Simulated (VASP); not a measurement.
# 2H-MoTe2 monolayer and its bilayer

What are the lattice, gap and band positions of 2H-MoTe2 monolayer, and what does a second sheet change?

Method: PBE with D3(BJ), no spin polarisation; plane waves and PAW (Mo, Te), in the first sound run; inputs show where later runs differ, in VASP 6.6.1.

## Step 1: The starting structure

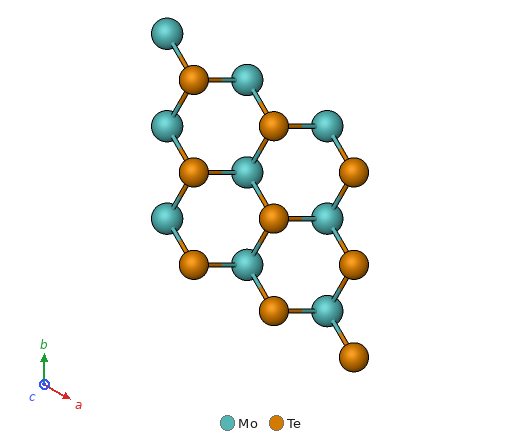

Start, viewed from above; molybdenum teal, tellurium orange. 3×3×1 cells are drawn.

The cell holds 3 atoms: 1 Mo and 2 Te. Cell: a = 3.550 Å, b = 3.550 Å, c = 22.000 Å, α = 90.0°, β = 90.0°, γ = 120.0°. Vacuum lies along c.

As a file:

```xyz
3
Lattice="3.5500 0.0000 0.0000 -1.7750 3.0744 0.0000 0.0000 0.0000 22.0000" Properties=species:S:1:pos:R:3
Mo    0.0000    2.0496   11.0000
Te    1.7750    1.0248    9.1950
Te    1.7750    1.0248   12.8050
```

## Step 2: Relaxing the monolayer

The sheet's cell relaxes in its plane with the atoms, while the vacuum is kept.

Contents of INCAR:

```
SYSTEM = Te2Mo
PREC = Normal
ENCUT = 350
EDIFF = 1E-06
NELM = 120
ISMEAR = 0
SIGMA = 0.03
LREAL = .FALSE.
ALGO = Normal
GGA = PE
IVDW = 12
NBANDS = 15
LASPH = .TRUE.
LORBIT = 11
LWAVE = .FALSE.
LCHARG = .FALSE.
KPAR = 4
IBRION = 2
NSW = 50
ISIF = 3
EDIFFG = -0.015
POTIM = 0.4
IDIPOL = 3
LDIPOL = .TRUE.
DIPOL = 0.5 0.5 0.5
LATTICE_CONSTRAINTS = .TRUE. .TRUE. .FALSE.
```

Contents of POSCAR:

```
Te2Mo
1.0
    3.5500000000      0.0000000000      0.0000000000
   -1.7750000000      3.0743901834      0.0000000000
    0.0000000000      0.0000000000     22.0000000000
Mo Te
1 2
Direct
    0.3333333333      0.6666666667      0.5000000000
    0.6666666667      0.3333333333      0.4179545455
    0.6666666667      0.3333333333      0.5820454545
```

Contents of KPOINTS:

```
Automatic mesh
0
Gamma
12 12 1
0 0 0
```

Potentials, in the order of the species: Mo and Te (PBE family, release 64).

Started as:

```sh
mpirun -np 4 vasp_std
```

What it wrote:

```text
[banner, memory and clock lines left out]
running    4 mpi-ranks, on    1 nodes
 distrk:  each k-point on    1 cores,    4 groups
 distr:  one band on    1 cores,    1 groups

 POSCAR found type information on POSCAR MoTe
 POSCAR found :  2 types and       3 ions
 LDA part: xc-table for (Slater+PW92), standard interpolation
 POSCAR, INCAR and KPOINTS ok, starting setup
 FFT: planning ... GRIDC
 FFT: planning ... GRID_SOFT
 FFT: planning ... GRID
 WAVECAR not read
 entering main loop
       N       E                     dE             d eps       ncg     rms          rms(c)
DAV:   1     0.930619699393E+02    0.93062E+02   -0.47472E+03   570   0.636E+02
DAV:   2    -0.915351953683E+01   -0.10222E+03   -0.94534E+02   861   0.132E+02
DAV:   3    -0.184983339726E+02   -0.93448E+01   -0.92064E+01   808   0.483E+01
DAV:   4    -0.187439839224E+02   -0.24565E+00   -0.24518E+00   759   0.977E+00
DAV:   5    -0.187490685057E+02   -0.50846E-02   -0.50845E-02   901   0.125E+00    0.152E+01
DAV:   6    -0.183304462359E+02    0.41862E+00   -0.23703E+00   633   0.943E+00    0.631E+00
DAV:   7    -0.183403605075E+02   -0.99143E-02   -0.26907E+00   703   0.110E+01    0.515E+00
DAV:   8    -0.180390537150E+02    0.30131E+00   -0.51714E-01   647   0.507E+00    0.132E+00
DAV:   9    -0.180361008028E+02    0.29529E-02   -0.11687E-01   745   0.203E+00    0.623E-01
DAV:  10    -0.180324113461E+02    0.36895E-02   -0.76959E-03   766   0.685E-01    0.233E-01
DAV:  11    -0.180316852933E+02    0.72605E-03   -0.10670E-03   759   0.182E-01    0.245E-01
DAV:  12    -0.180315955918E+02    0.89702E-04   -0.60470E-04   654   0.150E-01    0.551E-02
DAV:  13    -0.180315584711E+02    0.37121E-04   -0.40358E-04   752   0.945E-02    0.515E-02
DAV:  14    -0.180317390828E+02   -0.18061E-03   -0.30652E-05   640   0.352E-02    0.207E-02
DAV:  15    -0.180319616752E+02   -0.22259E-03   -0.27779E-05   647   0.281E-02    0.269E-02
DAV:  16    -0.180320396102E+02   -0.77935E-04   -0.42639E-06   696   0.120E-02    0.847E-03
DAV:  17    -0.180320942115E+02   -0.54601E-04   -0.34459E-06   678   0.820E-03    0.435E-03
DAV:  18    -0.180321238700E+02   -0.29658E-04   -0.13051E-06   622   0.461E-03    0.343E-03
DAV:  19    -0.180321275509E+02   -0.36809E-05   -0.10186E-07   593   0.189E-03    0.201E-03
DAV:  20    -0.180321302005E+02   -0.26496E-05   -0.12967E-07   544   0.168E-03    0.376E-04
DAV:  21    -0.180321306019E+02   -0.40146E-06   -0.17478E-08   565   0.609E-04
   1 F= -.19207162E+02 E0= -.19207162E+02  d E =-.192072E+02
 curvature:   0.00 expect dE= 0.000E+00 dE for cont linesearch  0.000E+00
 trial: gam= 0.00000 g(F)=  0.132E-02 g(S)=  0.394E-01 ort = 0.000E+00 (trialstep = 0.100E+01)
 search vector abs. value=  0.407E-01
 bond charge predicted
       N       E                     dE             d eps       ncg     rms          rms(c)
DAV:   1    -0.180481749201E+02   -0.16045E-01   -0.17390E+00   577   0.753E+00    0.193E+00
DAV:   2    -0.180183161417E+02    0.29859E-01   -0.50716E-02   619   0.139E+00    0.781E-01
DAV:   3    -0.180075241833E+02    0.10792E-01   -0.19710E-02   675   0.720E-01    0.395E-01
DAV:   4    -0.180059247662E+02    0.15994E-02   -0.10105E-02   696   0.667E-01    0.265E-01
DAV:   5    -0.180054027182E+02    0.52205E-03   -0.20390E-03   668   0.327E-01    0.145E-01
DAV:   6    -0.180053575873E+02    0.45131E-04   -0.45900E-04   696   0.111E-01    0.989E-02
DAV:   7    -0.180053193009E+02    0.38286E-04   -0.14194E-04   654   0.765E-02    0.304E-02
DAV:   8    -0.180053175998E+02    0.17011E-05   -0.10564E-05   724   0.210E-02    0.925E-03
DAV:   9    -0.180053180577E+02   -0.45788E-06   -0.64006E-07   495   0.491E-03
   2 F= -.19220471E+02 E0= -.19220471E+02  d E =-.133086E-01
[...]
3 F= -.19222474E+02 E0= -.19222474E+02  d E =-.153123E-01
[...]
4 F= -.19223659E+02 E0= -.19223659E+02  d E =-.118420E-02
 trial-energy change:   -0.001184  1 .order   -0.001188   -0.001444   -0.000932
 step:   2.6730(harm=  2.6730)  dis= 0.01378  next Energy=   -19.224511 (dE=-0.204E-02)
 bond charge predicted
       N       E                     dE             d eps       ncg     rms          rms(c)
DAV:   1    -0.180170713025E+02    0.76310E-03   -0.91076E-02   577   0.166E+00    0.154E-01
DAV:   2    -0.180166335814E+02    0.43772E-03   -0.47055E-03   661   0.448E-01    0.125E-01
DAV:   3    -0.180163974794E+02    0.23610E-03   -0.50460E-04   703   0.158E-01    0.708E-02
DAV:   4    -0.180162915318E+02    0.10595E-03   -0.23071E-04   654   0.832E-02    0.484E-02
DAV:   5    -0.180162723046E+02    0.19227E-04   -0.48169E-05   712   0.358E-02    0.447E-02
DAV:   6    -0.180162667894E+02    0.55152E-05   -0.26371E-05   703   0.318E-02    0.132E-02
DAV:   7    -0.180162660574E+02    0.73194E-06   -0.40800E-06   687   0.155E-02
   5 F= -.19224508E+02 E0= -.19224508E+02  d E =-.203367E-02
 curvature:  -1.39 expect dE=-0.371E-05 dE for cont linesearch -0.407E-07
 trial: gam=-0.01137 g(F)=  0.563E-06 g(S)=  0.210E-05 ort = 0.681E-05 (trialstep = 0.129E+01)
 search vector abs. value=  0.272E-05
 reached required accuracy - stopping structural energy minimisation
```

Elapsed: 13 s, on 4 MPI ranks of AMD EPYC 9R45, shared host; peak memory 0.71 GiB.

The logs omit lines about the potential files and the build; timing stands in the text.

OUTCAR, selected parts (step 2):

```text
ion  position               nearest neighbor table
   1  0.333  0.667  0.500-   2 2.73   3 2.73   2 2.73   3 2.73   2 2.73   3 2.73
   2  0.667  0.333  0.418-   1 2.73   1 2.73   1 2.73   3 3.61
   3  0.667  0.333  0.582-   1 2.73   1 2.73   1 2.73   2 3.61

  LATTYP: Found a hexagonal cell.
 ALAT       =     3.5500000000
 C/A-ratio  =     6.1971830986

 Subroutine GETGRP returns: Found 12 space group operations
 (whereof 12 operations were pure point group operations)

The static configuration has the point symmetry D_3h.

 Found     19 irreducible k-points:

   k-points           NKPTS =     19   k-points in BZ     NKDIM =     19   number of bands    NBANDS=     15

   dimension x,y,z NGX =    16 NGY =   16 NGZ =  108
   dimension x,y,z NGXF=    32 NGYF=   32 NGZF=  216

   ENCUT  =  350.0 eV  25.72 Ry    5.07 a.u.   5.42  5.42 33.56*2*pi/ulx,y,z

   NELECT =      18.0000    total number of electrons

 k-points in reciprocal lattice and weights: Automatic mesh
   0.00000000  0.00000000  0.00000000       0.007
   0.08333333  0.00000000  0.00000000       0.042
   0.16666667  0.00000000  0.00000000       0.042
   0.25000000  0.00000000  0.00000000       0.042
   0.33333333  0.00000000  0.00000000       0.042
   0.41666667 -0.00000000  0.00000000       0.042
   0.50000000  0.00000000  0.00000000       0.021
   0.08333333  0.08333333  0.00000000       0.042
   0.16666667  0.08333333  0.00000000       0.083
[...]
0.33333333  0.25000000  0.00000000       0.083
   0.33333333  0.33333333  0.00000000       0.014

 Edisp (eV)   -1.20582

 dipolmoment           0.000000      0.000000     -0.000000 electrons x Angstroem

 average (electrostatic) potential at core
       1 -44.2855       2 -95.2568       3 -95.2568

 E-fermi :  -0.9419

 k-point     1 :       0.0000    0.0000    0.0000
  band No.  band energies     occupation
    ...
      5      -2.7056      2.00000
      6      -2.7056      2.00000
      7      -1.9267      2.00000
      8      -1.9267      2.00000
      9      -1.6985      2.00000
     10       2.1590      0.00000
     11       2.1590      0.00000
     12       2.4214      0.00000
     13       2.4214      0.00000
     14       3.0361      0.00000
    ...

 k-point     2 :       0.0833    0.0000    0.0000
  band No.  band energies     occupation
    ...
      5      -2.9215      2.00000
      6      -2.6222      2.00000
      7      -2.0563      2.00000
      8      -1.8638      2.00000
      9      -1.6978      2.00000
     10       1.7302      0.00000
     11       1.8226      0.00000
     12       2.2021      0.00000
     13       2.2314      0.00000
     14       3.2040      0.00000
    ...

 k-point     3 :       0.1667    0.0000    0.0000
  band No.  band energies     occupation
    ...
      5      -3.5035      2.00000
      6      -2.3863      2.00000
      7      -2.3760      2.00000
      8      -1.9378      2.00000
      9      -1.7533      2.00000
     10       0.9055      0.00000
     11       1.1624      0.00000
     12       1.6997      0.00000
     13       2.3859      0.00000
     14       3.5204      0.00000
    ...

 Edisp (eV)   -1.20824

  Total       0.00904     0.00904    -0.04304    -0.00000     0.00000     0.00000
  in kB       0.06214     0.06214    -0.29592    -0.00000     0.00000     0.00000
  external pressure =       -0.06 kB  Pullay stress =        0.00 kB

  energy-cutoff  :      350.00
  volume of cell :      233.04
      direct lattice vectors                 reciprocal lattice vectors
     3.497333726 -0.000000000  0.000000000     0.285932107  0.165082979  0.000000000
    -1.748666863  3.028779852  0.000000000     0.000000000  0.330165958  0.000000000
     0.000000000  0.000000000 22.000000000     0.000000000  0.000000000  0.045454545

 POSITION                                       TOTAL-FORCE (eV/Angst)
 -----------------------------------------------------------------------------------
     -0.00000      2.01919     11.00000         0.000000      0.000000      0.000000
      1.74867      1.00959      9.18495        -0.000000      0.000000     -0.002701
      1.74867      1.00959     12.81505         0.000000     -0.000000      0.002701
 -----------------------------------------------------------------------------------
    total drift:                                0.000000     -0.000000      0.000000

  FREE ENERGIE OF THE ION-ELECTRON SYSTEM (eV)
  ---------------------------------------------------
  free  energy   TOTEN  =       -19.2245081599 eV

  energy  without entropy=      -19.2245081599  energy(sigma->0) =      -19.22450816

 reached required accuracy - stopping structural energy minimisation

 vacuum level on the upper side and lower side of the slab         3.705         3.705

 total charge
# of ion       s       p       d       tot
------------------------------------------
    1        0.361   0.445   4.389   5.194
    2        1.384   1.983   0.062   3.429
    3        1.384   1.983   0.062   3.429
--------------------------------------------------
tot          3.130   4.410   4.513  12.052

[... 3 further parts left out ...]
```

CONTCAR:

```
Te2Mo
   1.00000000000000
     3.4973337260431041   -0.0000000000000000    0.0000000000000000
    -1.7486668630215521    3.0287798522321996    0.0000000000000000
     0.0000000000000000    0.0000000000000000   22.0000000000000000
  Mo              Te
     1     2
Direct
     0.3333333332999970    0.6666666667000030    0.5000000000000000
     0.6666666667000030    0.3333333332999970    0.4174975802549243
     0.6666666667000030    0.3333333332999970    0.5825024197450758
```

This run has no spin polarisation, although Mo can carry a moment. The gap is read on the k-mesh alone, so it is an upper bound where the band edges lie off the mesh. The data set Mo keeps the semicore shell frozen, which is cheaper and a little less accurate. The run keeps the 12 symmetry operations of its start, so it cannot find a distortion of lower symmetry.

Relaxation path:

| step | energy less that of the first step (eV) | largest force (eV/Å) | pressure (GPa) | volume (Å³) |
| --- | --- | --- | --- | --- |
| 1 | 0.0000 | 0.1307 | -0.67 | 240.11 |
| 2 | -0.0133 | 0.2399 | 0.37 | 232.53 |
| 3 | -0.0153 | 0.1391 | 0.08 | 234.49 |
| 4 | -0.0165 | 0.0903 | 0.05 | 233.98 |
| 5 | -0.0173 | 0.0027 | -0.01 | 233.04 |

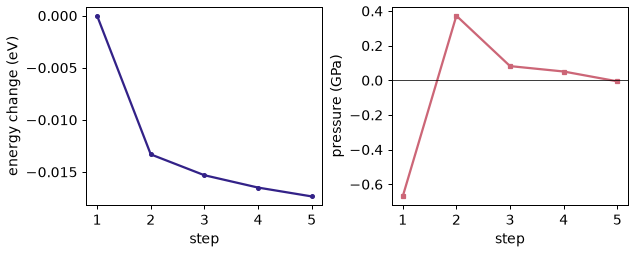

Energy and pressure along the relaxation.

| cell as run | before | after | change |
| --- | --- | --- | --- |
| a (Å) | 3.550 | 3.497 | -1.5 % |
| b (Å) | 3.550 | 3.497 | -1.5 % |

The atoms that moved most (Å, along periodic axes as changes of fractional coordinates times the final cell, across vacuum about the mean position):

```csv
atom,dx,dy,dz,length
Te2,0.000,0.000,-0.010,0.010
Te3,0.000,0.000,0.010,0.010
```

Final coordinates:

```xyz
3
Lattice="3.4973 0.0000 0.0000 -1.7487 3.0288 0.0000 0.0000 0.0000 22.0000" Properties=species:S:1:pos:R:3
Mo    0.0000    2.0192   11.0000
Te    1.7487    1.0096    9.1849
Te    1.7487    1.0096   12.8151
```

This step gave:

```
electronic cycles              : 52
electrons                      : 18
free energy (TOTEN)            : -19.22 eV
Fermi energy                   : -0.9419 eV
metallic                       : no
dipole moment                  : 0, 0, 0 e·Å
gap on the k-mesh              : 1.192 eV
least direct gap on the k-mesh : 1.192 eV
```

The run ended after 5 ionic steps, 0.017 eV below its first step, once forces and stress met EDIFFG = -0.015.

## Step 3: A second relaxation

The plane waves were chosen for the start cell, so the relaxation is repeated from its end.

INCAR, as its differences from that of step 2:

```diff
@@ -18,3 +18,3 @@
 IBRION = 2
-NSW = 50
+NSW = 30
 ISIF = 3
```

Contents of POSCAR:

```
Te2Mo
1.0
    3.4973337260      0.0000000000      0.0000000000
   -1.7486668630      3.0287798522      0.0000000000
    0.0000000000      0.0000000000     22.0000000000
Mo Te
1 2
Direct
    0.3333333333      0.6666666667      0.5000000000
    0.6666666667      0.3333333333      0.4174975803
    0.6666666667      0.3333333333      0.5825024197
```

KPOINTS is that of step 2.

Started as:

```sh
mpirun -np 4 vasp_std
```

What it wrote:

```text
[... set-up lines as in an earlier step ...]
 entering main loop
       N       E                     dE             d eps       ncg     rms          rms(c)
DAV:   1     0.946044366209E+02    0.94604E+02   -0.47257E+03   570   0.637E+02
DAV:   2    -0.100246407045E+02   -0.10463E+03   -0.98406E+02   939   0.135E+02
DAV:   3    -0.185143001108E+02   -0.84897E+01   -0.83952E+01   787   0.466E+01
DAV:   4    -0.187112592378E+02   -0.19696E+00   -0.19659E+00   750   0.887E+00
DAV:   5    -0.187152554070E+02   -0.39962E-02   -0.39961E-02   901   0.117E+00    0.159E+01
DAV:   6    -0.182787174104E+02    0.43654E+00   -0.19957E+00   647   0.861E+00    0.640E+00
DAV:   7    -0.182964230022E+02   -0.17706E-01   -0.23517E+00   703   0.101E+01    0.499E+00
DAV:   8    -0.180208840994E+02    0.27554E+00   -0.49259E-01   661   0.496E+00    0.137E+00
DAV:   9    -0.180185535039E+02    0.23306E-02   -0.10618E-01   738   0.194E+00    0.637E-01
DAV:  10    -0.180149024680E+02    0.36510E-02   -0.80892E-03   752   0.688E-01    0.215E-01
DAV:  11    -0.180141772689E+02    0.72520E-03   -0.10463E-03   745   0.185E-01    0.203E-01
DAV:  12    -0.180141654275E+02    0.11841E-04   -0.42702E-04   675   0.127E-01    0.422E-02
DAV:  13    -0.180141288814E+02    0.36546E-04   -0.50130E-04   738   0.103E-01    0.485E-02
DAV:  14    -0.180142982552E+02   -0.16937E-03   -0.26765E-05   633   0.336E-02    0.195E-02
DAV:  15    -0.180145270993E+02   -0.22884E-03   -0.29476E-05   654   0.300E-02    0.239E-02
DAV:  16    -0.180146199699E+02   -0.92871E-04   -0.66893E-06   682   0.149E-02    0.341E-03
DAV:  17    -0.180146671459E+02   -0.47176E-04   -0.17845E-06   638   0.574E-03    0.346E-03
DAV:  18    -0.180146979448E+02   -0.30799E-04   -0.12241E-06   608   0.414E-03    0.277E-03
DAV:  19    -0.180147014701E+02   -0.35253E-05   -0.72886E-08   586   0.146E-03    0.114E-03
DAV:  20    -0.180147041657E+02   -0.26956E-05   -0.94538E-08   544   0.108E-03    0.397E-04
DAV:  21    -0.180147044986E+02   -0.33286E-06   -0.14512E-08   551   0.466E-04
   1 F= -.19222947E+02 E0= -.19222947E+02  d E =-.192229E+02
 curvature:   0.00 expect dE= 0.000E+00 dE for cont linesearch  0.000E+00
 trial: gam= 0.00000 g(F)=  0.569E-06 g(S)=  0.376E-06 ort = 0.000E+00 (trialstep = 0.100E+01)
 search vector abs. value=  0.944E-06
 reached required accuracy - stopping structural energy minimisation
```

Run time: 5.2 s. Hardware: 4 MPI ranks; peak memory 0.7 GiB.

Parts of OUTCAR (step 3):

```text
  LATTYP: Found a hexagonal cell.
 ALAT       =     3.4973337260
 C/A-ratio  =     6.2905063467

The static configuration has the point symmetry D_3h.

 Found     19 irreducible k-points:

   ENCUT  =  350.0 eV  25.72 Ry    5.07 a.u.   5.33  5.33 33.56*2*pi/ulx,y,z

   NELECT =      18.0000    total number of electrons

 dipolmoment           0.000000      0.000000      0.000000 electrons x Angstroem

 E-fermi :  -0.9390

 k-point     1 :       0.0000    0.0000    0.0000
  band No.  band energies     occupation
    ...
      5      -2.7025      2.00000
      6      -2.7025      2.00000
      7      -1.9238      2.00000
      8      -1.9238      2.00000
      9      -1.6958      2.00000
     10       2.1620      0.00000
     11       2.1620      0.00000
     12       2.4245      0.00000
     13       2.4245      0.00000
     14       3.0473      0.00000
    ...

 k-point     2 :       0.0833   -0.0000    0.0000
  band No.  band energies     occupation
    ...
      5      -2.9184      2.00000
      6      -2.6191      2.00000
      7      -2.0534      2.00000
      8      -1.8609      2.00000
      9      -1.6950      2.00000
     10       1.7332      0.00000
     11       1.8257      0.00000
     12       2.2052      0.00000
     13       2.2345      0.00000
     14       3.2154      0.00000
    ...

 Edisp (eV)   -1.20824

  Total      -0.00382    -0.00382    -0.05687    -0.00000     0.00000    -0.00000
  in kB      -0.02627    -0.02627    -0.39096    -0.00000     0.00000    -0.00000
  external pressure =       -0.15 kB  Pullay stress =        0.00 kB

  energy-cutoff  :      350.00
  volume of cell :      233.04
      direct lattice vectors                 reciprocal lattice vectors
     3.497333726  0.000000000  0.000000000     0.285932107  0.165082979  0.000000000
    -1.748666863  3.028779852  0.000000000     0.000000000  0.330165958  0.000000000
     0.000000000  0.000000000 22.000000000     0.000000000  0.000000000  0.045454545

 POSITION                                       TOTAL-FORCE (eV/Angst)
 -----------------------------------------------------------------------------------
     -0.00000      2.01919     11.00000        -0.000000     -0.000000      0.000000
      1.74867      1.00959      9.18495         0.000000      0.000000     -0.002715
      1.74867      1.00959     12.81505        -0.000000     -0.000000      0.002715
 -----------------------------------------------------------------------------------
    total drift:                                0.000000     -0.000000      0.000000

  FREE ENERGIE OF THE ION-ELECTRON SYSTEM (eV)
  ---------------------------------------------------
  free  energy   TOTEN  =       -19.2229466013 eV

  energy  without entropy=      -19.2229466013  energy(sigma->0) =      -19.22294660

 vacuum level on the upper side and lower side of the slab         3.669         3.669

 total charge
# of ion       s       p       d       tot
------------------------------------------
    1        0.361   0.445   4.391   5.197
    2        1.384   1.982   0.062   3.429
    3        1.384   1.982   0.062   3.429
--------------------------------------------------
tot          3.130   4.410   4.515  12.054

[... 4 parts as in an earlier step ...]

[... 7 further parts left out ...]
```

CONTCAR:

```
Te2Mo
   1.00000000000000
     3.4973337259999999    0.0000000000000000    0.0000000000000000
    -1.7486668630000000    3.0287798522000000    0.0000000000000000
     0.0000000000000000    0.0000000000000000   22.0000000000000000
  Mo              Te
     1     2
Direct
     0.3333333332999970    0.6666666667000030    0.5000000000000000
     0.6666666667000030    0.3333333332999970    0.4174975803000009
     0.6666666667000030    0.3333333332999970    0.5825024196999991
```

Little changed from the start: no atom moved by 0.005 Å and no cell edge by 0.1 %.

This step gave:

```yaml
electronic_cycles: 21
fermi_energy: -0.939 eV
```

The start already met the threshold, so nothing moved.

[end of part 1 of 5]

[Lines on the potential files, build, host, timing and source positions are cut from VASP's logs without a mark.]

[Logs are printed without paths, hosts, clocks, repeated set-up lines and the standing remarks that a program may print on its own settings, such as how far it seeks lower states.]

[Hosts, paths, dates, database ids (printed as entryN), source tags and the programs' standing remarks are cut or masked in the printed files.]

[Runs that stopped without an error message from VASP are left out.]

[In band tables of VASP the shares of atoms and orbitals are scaled to a sum of 1 inside the atoms' spheres.]
